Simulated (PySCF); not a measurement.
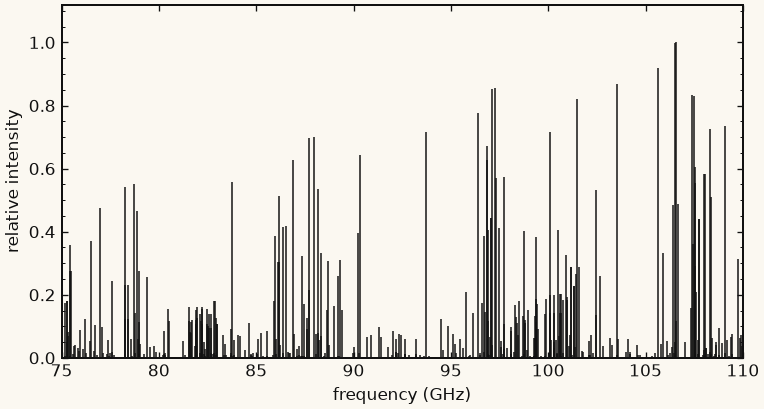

Simulated rotational absorption lines between 75 and 110 GHz at 40 K: rigid rotor with the equilibrium constants and dipole of one optimised conformer (PBE0-D3(BJ)/def2-SVP, PySCF), commonest isotopes; no centrifugal distortion, hyperfine structure, internal rotation or nuclear-spin weights; lines within 1 MHz of each other are summed.

**Which molecule gives this spectrum?**
A. C₅H₅NO (pyridine-N-oxide), SMILES [O-][n+]1ccccc1
B. GeN₂H₆, SMILES [NH2][GeH2][NH2], singlet
C. C₅H₁₀O (cyclopentanol), SMILES OC1CCCC1
D. C₄H₂N₂, SMILES C=C(C#N)C#N

Option B. Rotational constants A, B, C = 14.59, 6.004, 4.677 GHz, |μa|, |μb|, |μc| = 1.07, 0.79, 1.07 D.

Note: coarse grid, loose stop and no frequency check, small forces are noise and the end may be a saddle.

Cost: 4 timed runs behind this (PBE0-D3(BJ)/def2-SVP geometry optimisation; inputs of 8 to 16 atoms) took 12 to 46 s of wall time each, on one thread (processor not recorded).
